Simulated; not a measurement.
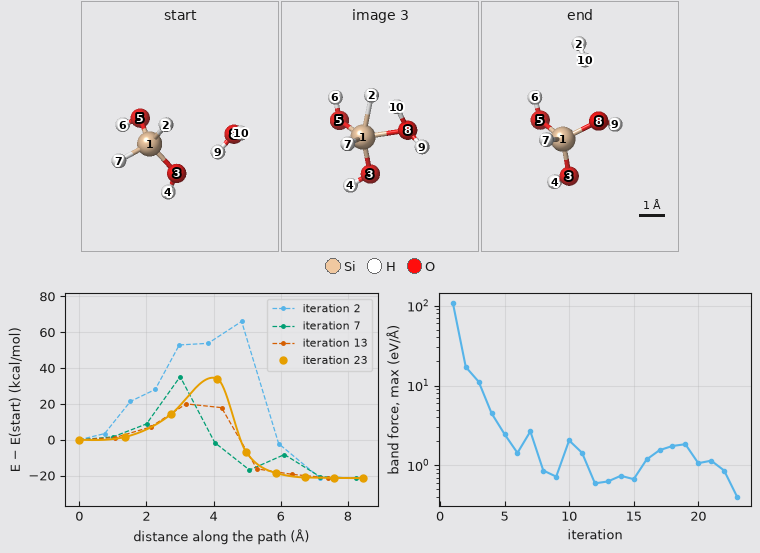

A search for the minimum-energy path of SiH$_{6}$O$_{3}$ by the nudged elastic band. Images are numbered from 0 (start) to 8 (end). The plot follows the band through its iterations. A ball-and-stick model, seen face on.

Level of theory: RKS PBE0-D4/6-31G*. Set-up: 7 movable images; climbing image; force threshold 0.5 eV/Å; iteration limit 60; starting path through a guess of the saddle point.

Question: Did the band converge, and can the barrier be trusted?

Answer: The run met only a loose threshold, so the barrier can't be trusted yet. The band converged in 23 iterations. The largest component of the band force went from 110 to 0.4 eV/Å. The climbing image converged on the top of the path. Its curvatures weren't checked. The force threshold is so loose that the height of the top is at best an upper bound. The first iteration put the highest image at 455.2 kcal/mol. The energy climbs by 34.2 kcal/mol to image 3 and then falls by 55.6 kcal/mol, so the end point sits at −21.4 kcal/mol.

Cost: 8 min on 1 thread of Arm Neoverse V1, with other jobs on the host, peak memory 0.15 GiB.
